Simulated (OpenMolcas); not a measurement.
**A workflow on HNO (nitroxyl)**

Aim: a single-point energy (UHF/STO-3G), then a single-point energy (CASSCF(2,2)/STO-3G), then the energy (CASPT2(2,2)/STO-3G), then a single-point energy (SC-NEVPT2(2,2)/STO-3G), then the energy (MRCI(2,2)/STO-3G) of HNO (nitroxyl). 

Program for the calculation: OpenMolcas 26.06.

2 further runs of the same task are left out: 1 for a known fault of the program, 1 that didn't finish.

## (1) The system as given

The species is HNO (3 atoms), meant as a singlet with charge 0. As SMILES, `N=O`. The N1–H3 distance was set to 2.127 Å, away from the relaxed value. At this shape a bond of the SMILES string is far longer than usual.

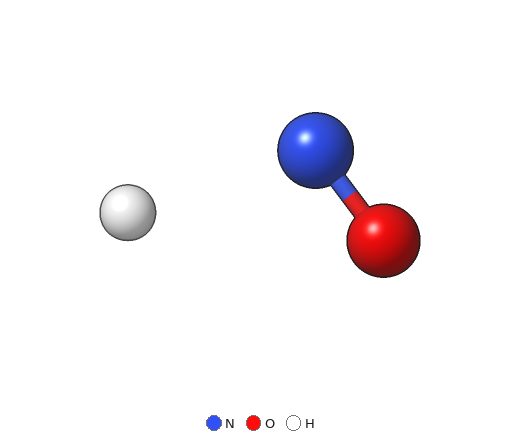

The structure, seen from a chosen angle (nitrogen blue, oxygen red, hydrogen white).

## (2) The energy at UHF/STO-3G (run 1)

step1.inp reads:

```
&GATEWAY
BasLib=$CurrDir
BasisSet
N.STO-3G....
N1 -0.095803 1.335542 0.105026 angstrom
End of Basis
BasisSet
O.STO-3G....
O2 0.943197 1.419952 0.678686 angstrom
End of Basis
BasisSet
H.STO-3G....
H3 -0.471600 -0.709980 -0.339350 angstrom
End of Basis
&SEWARD
&SCF
UHF
Scramble=0.25
PrOrbitals=1 1
```

The basis set STO-3G is read from a file made from the Basis Set Exchange's data (not shown).

The run is started by

```console
$ export MOLCAS_MEM=1860
$ pymolcas step1.inp > step1.log
```

What it wrote:

```text
--- Start Module: gateway ---
[...]
--- Stop Module: gateway /rc=_RC_ALL_IS_WELL_ ---
--- Start Module: seward ---
[...]
      Basis functions           11
--- Stop Module: seward /rc=_RC_ALL_IS_WELL_ ---
--- Start Module: scf ---
[...]
       Convergence after  70 Iterations
[...]
::    Total SCF energy                               -127.9947983572
[...]
      Total spin, S                                     0.6064352365
[...]
      Total electronic charge=   16.000000
      Total            charge=   -0.000000
[...]
      Dipole Moment (debye):
      Origin of the operator (angstrom)=    0.4280    1.3126    0.3865
                   X=  1.1192E-01               Y=  6.4727E-02               Z=  6.8336E-02           Total=  1.4624E-01
      Quadrupole Moment (debye*angstrom):
[...]
--- Stop Module: scf /rc=_RC_ALL_IS_WELL_ ---
[...]
```

Wall time 2.8 s (1 thread of Arm Neoverse V1, shared host); peak memory 0.37 GiB.

## (3) A single-point energy at CASSCF(2,2)/STO-3G (run 2)

step2.inp reads:

```
* HNO CASSCF
>>> EXPORT MOLCAS_PRINT=2
&gateway
baslib
$CurrDir
basisset
N.STO-3G....
N1 -0.095803 1.335542 0.105026 angstrom
End of Basis
basisset
O.STO-3G....
O2 0.943197 1.419952 0.678686 angstrom
End of Basis
basisset
H.STO-3G....
H3 -0.471600 -0.709980 -0.339350 angstrom
End of Basis
&seward
&rasscf
fileorb
$CurrDir/step1.UnaOrb
spin
1
nactel
2 0 0
inactive
7
ras2
2
orblisting
Nothing
orbappear
Compact
```

The basis set STO-3G is read from a file made from the Basis Set Exchange's data (not shown).

The run is started by

```console
$ export MOLCAS_MEM=1860
$ pymolcas step2.inp > step2.log
```

What it wrote:

```text
--- Start Module: gateway ---
[...]
--- Stop Module: gateway /rc=_RC_ALL_IS_WELL_ ---
--- Start Module: seward ---
[...]
      Basis functions           11
--- Stop Module: seward /rc=_RC_ALL_IS_WELL_ ---
--- Start Module: rasscf ---
[...]
      Number of active orbitals                  2
[...]
      Spin quantum number                      0.0
[...]
      Active orbitals                            2
[...]
      Number of CSFs                             3
[...]
      Number of root(s) required                 1
[...]
      Convergence after 11 iterations
[...]
      printout of CI-coefficients larger than  0.05 for root  1
      energy=    -128.003580
      conf/sym  11     Coeff  Weight
             1  20  -0.83731 0.70109
             3  02   0.54673 0.29891
      Natural orbitals and occupation numbers for root  1
      sym 1:   1.402177   0.597823
      ************************************************************************************************************************
      *                                                    Final results                                                     *
[...]
::    RASSCF root number  1 Total energy:   -128.00358029
[...]
      Total electronic charge=   16.000000
      Total            charge=   -0.000000
[...]
      Dipole Moment (debye):
      Origin of the operator (angstrom)=    0.4280    1.3126    0.3865
                   X=  8.8690E-02               Y=  2.1579E-02               Z=  5.0658E-02           Total=  1.0439E-01
      Quadrupole Moment (debye*angstrom):
[...]
--- Stop Module: rasscf /rc=_RC_ALL_IS_WELL_ ---
[...]
```

It took 1.6 s on 1 thread of Arm Neoverse V1, shared host; peak memory 0.37 GiB.

## (4) The energy at CASPT2(2,2)/STO-3G (run 3)

step3.inp reads:

```
* HNO CASPT2

&GATEWAY
  BasLib=$CurrDir
  BasisSet
  N.STO-3G....
  N1 -0.095803 1.335542 0.105026 angstrom
  End of Basis
  BasisSet
  O.STO-3G....
  O2 0.943197 1.419952 0.678686 angstrom
  End of Basis
  BasisSet
  H.STO-3G....
  H3 -0.471600 -0.709980 -0.339350 angstrom
  End of Basis

&SEWARD

&RASSCF
  FileOrb=$CurrDir/step2.RasOrb
  Spin=1
  Nactel=2 0 0
  Inactive=7
  Ras2=2
  OrbListing=Nothing
  OrbAppear=Compact

&CASPT2
  Imaginary=0.1
  Frozen=2
```

The basis set STO-3G is read from a file made from the Basis Set Exchange's data (not shown).

The run is started by

```console
$ export MOLCAS_MEM=1860
$ pymolcas step3.inp > step3.log
```

What it wrote:

```text
--- Start Module: gateway ---
[...]
--- Stop Module: gateway /rc=_RC_ALL_IS_WELL_ ---
[...]
      Basis functions           11
[...]
--- Start Module: rasscf ---
[...]
      Number of active orbitals                  2
[...]
      Spin quantum number                      0.0
[...]
      Active orbitals                            2
[...]
      Number of CSFs                             3
[...]
      Number of root(s) required                 1
[...]
      Convergence after  4 iterations
[...]
      printout of CI-coefficients larger than  0.05 for root  1
      energy=    -128.003580
      conf/sym  11     Coeff  Weight
             1  20  -0.83731 0.70109
             3  02   0.54673 0.29891
      Natural orbitals and occupation numbers for root  1
      sym 1:   1.402177   0.597823
      ************************************************************************************************************************
      *                                                    Final results                                                     *
[...]
::    RASSCF root number  1 Total energy:   -128.00358029
[...]
      Total electronic charge=   16.000000
      Total            charge=   -0.000000
[...]
      Dipole Moment (debye):
      Origin of the operator (angstrom)=    0.4280    1.3126    0.3865
                   X=  8.8681E-02               Y=  2.1589E-02               Z=  5.0654E-02           Total=  1.0438E-01
      Quadrupole Moment (debye*angstrom):
[...]
--- Stop Module: rasscf /rc=_RC_ALL_IS_WELL_ ---
--- Start Module: caspt2 ---
[...]
 ###    WARNING: User changed nr of frozen orbitals.                         ###
 ###############################################################################
[...]
      E2 (Variational):          -0.1337884111
      Total energy:            -128.1373687043
[...]
      Reference weight:           0.93346
[...]
::    CASPT2 Root  1     Total energy:   -128.13736870
[...]
--- Stop Module: caspt2 /rc=_RC_ALL_IS_WELL_ ---
[...]
```

Wall time 1.6 s (1 thread of Arm Neoverse V1, shared host); peak memory 0.37 GiB.

## (5) A single-point energy at SC-NEVPT2(2,2)/STO-3G (run 4)

step4.inp reads:

```
&gateway
  baslib
  $CurrDir
  basisset
  N.STO-3G....
  N1 -0.095803 1.335542 0.105026 angstrom
  End of Basis
  basisset
  O.STO-3G....
  O2 0.943197 1.419952 0.678686 angstrom
  End of Basis
  basisset
  H.STO-3G....
  H3 -0.471600 -0.709980 -0.339350 angstrom
  End of Basis

&seward

&rasscf
  fileorb
  $CurrDir/step2.RasOrb
  spin
  1
  nactel
  2 0 0
  inactive
  7
  ras2
  2
  orblisting
  Nothing
  orbappear
  Compact

&caspt2
  sc-nevpt2
  frozen
  2
```

The basis set STO-3G is read from a file made from the Basis Set Exchange's data (not shown).

The run is started by

```console
$ export MOLCAS_MEM=1860
$ pymolcas step4.inp > step4.log
```

What it wrote:

```text
--- Start Module: gateway ---
[...]
--- Stop Module: gateway /rc=_RC_ALL_IS_WELL_ ---
[...]
      Basis functions           11
[...]
--- Start Module: rasscf ---
[...]
      Number of active orbitals                  2
[...]
      Spin quantum number                      0.0
[...]
      Active orbitals                            2
[...]
      Number of CSFs                             3
[...]
      Number of root(s) required                 1
[...]
      Convergence after  4 iterations
[...]
      printout of CI-coefficients larger than  0.05 for root  1
      energy=    -128.003580
      conf/sym  11     Coeff  Weight
             1  20  -0.83731 0.70109
             3  02   0.54673 0.29891
      Natural orbitals and occupation numbers for root  1
      sym 1:   1.402177   0.597823
      ************************************************************************************************************************
      *                                                    Final results                                                     *
[...]
::    RASSCF root number  1 Total energy:   -128.00358029
[...]
      Total electronic charge=   16.000000
      Total            charge=   -0.000000
[...]
      Dipole Moment (debye):
      Origin of the operator (angstrom)=    0.4280    1.3126    0.3865
                   X=  8.8681E-02               Y=  2.1589E-02               Z=  5.0654E-02           Total=  1.0438E-01
      Quadrupole Moment (debye*angstrom):
[...]
--- Stop Module: rasscf /rc=_RC_ALL_IS_WELL_ ---
--- Start Module: caspt2 ---
[...]
 ###    WARNING: User changed nr of frozen orbitals.                         ###
 ###############################################################################
[...]
      E2 (Variational):          -0.1289403896
[...]
      E2 (Variational):          -0.1288981518
      Total energy:            -128.1324784450
[...]
      Reference weight:           0.93833
[...]
::    SC-NEVPT2 Root  1     Total energy:   -128.13247845
[...]
--- Stop Module: caspt2 /rc=_RC_ALL_IS_WELL_ ---
[...]
```

Run time: 1.6 s. Hardware: 1 thread of Arm Neoverse V1, shared host; peak memory 0.37 GiB.

## (6) A single-point energy at MRCI(2,2)/STO-3G (run 5)

step5.inp reads:

```
* HNO MRCI
&GATEWAY
BasLib=$CurrDir
BasisSet
N.STO-3G....
N1 -0.095803 1.335542 0.105026 angstrom
End of Basis
BasisSet
O.STO-3G....
O2 0.943197 1.419952 0.678686 angstrom
End of Basis
BasisSet
H.STO-3G....
H3 -0.471600 -0.709980 -0.339350 angstrom
End of Basis
&SEWARD
&RASSCF
FileOrb=$CurrDir/step2.RasOrb
Spin=1
Nactel=2 0 0
Inactive=7
Ras2=2
OrbListing=Nothing
OrbAppear=Compact
&MOTRA
LumOrb
Frozen=2
&GUGA
Electrons=12
Spin=1
Inactive=5
Active=2
CIAll=1
&MRCI
SDCI
```

The basis set STO-3G is read from a file made from the Basis Set Exchange's data (not shown).

The run is started by

```console
$ export MOLCAS_MEM=1860
$ pymolcas step5.inp > step5.log
```

What it wrote:

```text
--- Start Module: gateway ---
[...]
--- Stop Module: gateway /rc=_RC_ALL_IS_WELL_ ---
[...]
      Basis functions           11
[...]
      Number of active orbitals                  2
[...]
      Spin quantum number                      0.0
[...]
      Active orbitals                            2
[...]
      Number of CSFs                             3
[...]
      Number of root(s) required                 1
[...]
      Convergence after  4 iterations
[...]
      printout of CI-coefficients larger than  0.05 for root  1
      energy=    -128.003580
      conf/sym  11     Coeff  Weight
             1  20  -0.83731 0.70109
             3  02   0.54673 0.29891
      Natural orbitals and occupation numbers for root  1
      sym 1:   1.402177   0.597823
      ************************************************************************************************************************
      *                                                    Final results                                                     *
[...]
::    RASSCF root number  1 Total energy:   -128.00358029
[...]
      Dipole Moment (debye):
      Origin of the operator (angstrom)=    0.4280    1.3126    0.3865
                   X=  8.8681E-02               Y=  2.1589E-02               Z=  5.0654E-02           Total=  1.0438E-01
      Quadrupole Moment (debye*angstrom):
[...]
      *** WARNING: Default frozen orbitals is overwritten by user input.
      *** Default values:   2
[...]
--- Start Module: guga ---
[...]
--- Stop Module: guga /rc=_RC_ALL_IS_WELL_ ---
--- Start Module: mrci ---
[...]
       (But an ACPF correction will be computed)
       USE THE DEFAULT ACPF G-VALUE GFAC=  0.16666666666666666
[...]
                      CI ENERGY:  -128.13666328
[...]
                ACPF CORRECTION:    -0.00924976
[...]
      Total electronic charge=   16.000000
      Total            charge=   -0.000000
[...]
     ACPF CORRECTION:     -0.00924976
[...]
  CI State   1     Total energy:   -128.13666328     QDav:     -0.01125618     QACPF:     -0.00924976
[...]
--- Stop Module: mrci /rc=_RC_ALL_IS_WELL_ ---
[...]
```

Wall time 1.7 s (1 thread of Arm Neoverse V1, shared host); peak memory 0.37 GiB.

## (7) What came out

| quantity | value |
| --- | --- |
| run 1, UHF/STO-3G: total energy | -127.99480 Eh |
| run 1, UHF/STO-3G: dipole moment | 0.15 D |
| run 1, UHF/STO-3G: HOMO energy | -9.17 eV |
| run 1, UHF/STO-3G: LUMO energy | 5.70 eV |
| run 1, UHF/STO-3G: HOMO–LUMO gap | 14.87 eV |
| run 1, UHF/STO-3G: ⟨S²⟩ | 0.974 |
| run 2, CASSCF(2,2)/STO-3G: total energy | -128.00358 Eh |
| run 2, CASSCF(2,2)/STO-3G: dipole moment (CASSCF density) | 0.10 D |
| run 3, CASPT2(2,2)/STO-3G: total energy | -128.13737 Eh |
| run 3, CASPT2(2,2)/STO-3G: dipole moment (CASSCF density) | 0.10 D |
| run 4, SC-NEVPT2(2,2)/STO-3G: total energy | -128.13248 Eh |
| run 4, SC-NEVPT2(2,2)/STO-3G: dipole moment (CASSCF density) | 0.10 D |
| run 5, MRCI(2,2)/STO-3G: total energy | -128.13666 Eh |
| run 5, MRCI(2,2)/STO-3G: dipole moment (CASSCF density) | 0.10 D |

What this shows: ⟨S²⟩ (run 1, UHF/STO-3G) is 0.97 where a pure singlet has 0.00: the reference is spin-contaminated. The run (run 1, UHF/STO-3G) may have ended on a state above the lowest. Mulliken charges (run 2, CASSCF(2,2)/STO-3G) run from -0.07 on O2 to +0.08 on N1; they depend strongly on the basis. Mulliken charges (run 5, MRCI(2,2)/STO-3G) of the CASSCF density run from -0.07 on O2 to +0.08 on N1; they depend strongly on the basis.
